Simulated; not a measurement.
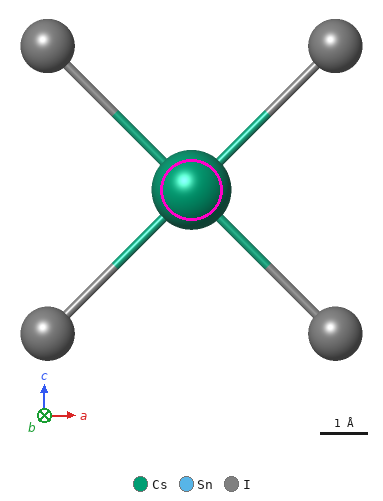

Perfect CsSnI$_{3}$. The picture is a ball-and-stick view of the atoms within 4.6 Å of one point, in a slice 3.4 Å thick across the line of sight, seen along the b axis.

Level of theory: DFT, PBEsol, PAW, plane waves. Set-up: plane-wave cutoff 420 eV; k-point mesh 1 × 1 × 1; mesh shifted by (0.25, 0.25, 0.25); collinear spin. Fermi-Dirac smearing of 0.01 eV. The axes drawn are those of the host's conventional cell.

A caesium atom is replaced by cadmium at the ringed place, in charge state 0. The supercell has 40 sites, and the atoms are relaxed at the host's cell.

> How do the neighbours respond?

The Cd atom ends with 5 I at 3.11 to 3.28 Å. Of the host's atoms, an iodine atom moves furthest from its site, by 0.77 Å. The Cd atom itself moves about 2.02 Å from where it was put, the exact value depending on how a shift of the host is counted. The cell's net moment is 1.00 μB.

The relaxed defect, seen from the same direction:

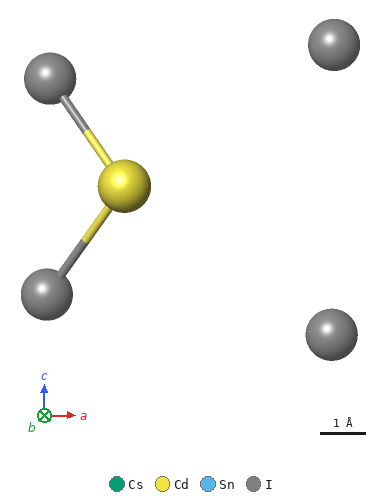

The PBEsol relaxation behind this (40 atoms in its input) took 28 s on one NVIDIA GB200 GPU, with 8 threads of Arm Neoverse V2. Command: `dft run in.yaml --threads 8 --pin off --max-ram 118750MiB --runs-dir r --events-out ev --progress --plain --backend cuda --devices 0, --max-vram 170GiB`. The machine was shared with other jobs. The program was a development build.
